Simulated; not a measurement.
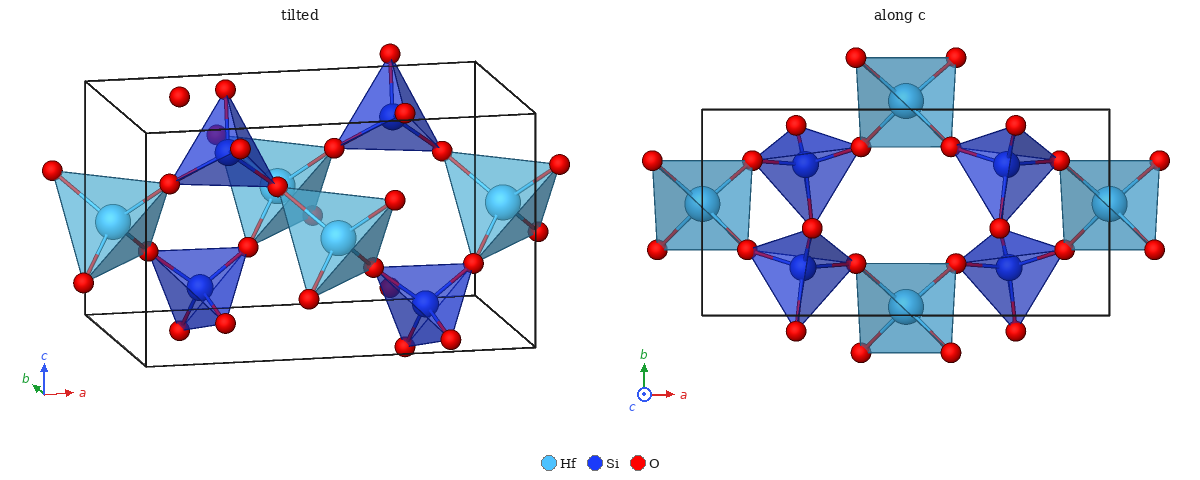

Shown here is a polyhedral view of the crystal, taken slightly off an axis and along the c axis. The frame is the conventional unit cell; atoms at its boundary are shown with their periodic copies. A few atoms beyond the faces are included.

HfSi2O6, space group C2 (No. 5), a = 9.911 Å, b = 5.008 Å, c = 5.881 Å, α = 90.00°, β = 91.78°, γ = 90.00°. Provenance: a structure type filled with these elements by a generator (whether the compound takes this form wasn't checked). Earlier steps of the study, as a rule a relaxation of our own, may have changed the cell and positions, so they can lie some per cent off the listed ones. A calculation with the program used it as input.

This one geometry was computed with an electronic-structure code (DFT, plane waves, PAW) at three levels of theory: PBEsol, PBE and r2SCAN.

Question: Which level gives the highest pressure at this volume, and what does that say about its equilibrium volume?

Answer: Highest: PBE (0.0 GPa), which points to the largest equilibrium volume. Lowest, with the smallest volume: r2SCAN (-4.0 GPa). Levels within 0.5 GPa of each other can't be told apart.

Question: How does the band gap change with the level of theory?

Answer: PBEsol: a gap of 4.95 eV, indirect; PBE: a gap of 5.03 eV, indirect; r2SCAN: a gap of 5.58 eV, indirect.

Question: Collect the results in a table.

Answer:
| level | cutoff (eV) | k-mesh of the run's cell | gap (eV) | pressure (GPa) |
| --- | --- | --- | --- | --- |
| PBEsol | 420 | 6×6×4 | 4.95 | -2.7 |
| PBE | 420 | 6×6×4 | 5.03 | 0.0 |
| r2SCAN | 500 | 6×6×4 | 5.58 | -4.0 |

Gaps are taken on the k-mesh, the band path or extra points of each run.

Wall-clock times with 9 atoms in the input: PBEsol single point, 97 s; PBE single point, 1.7 min; r2SCAN single point, 2.3 min. They ran on 4 threads of Arm Neoverse V1. Launch command: `dft run input.yaml --threads 4 --pin off --max-ram 8192MiB --backend cpu --events-out ev --progress --plain --runs-dir out`. The times give a sense of scale, and aren't a controlled comparison. The hosts were shared, and the program was a development build.
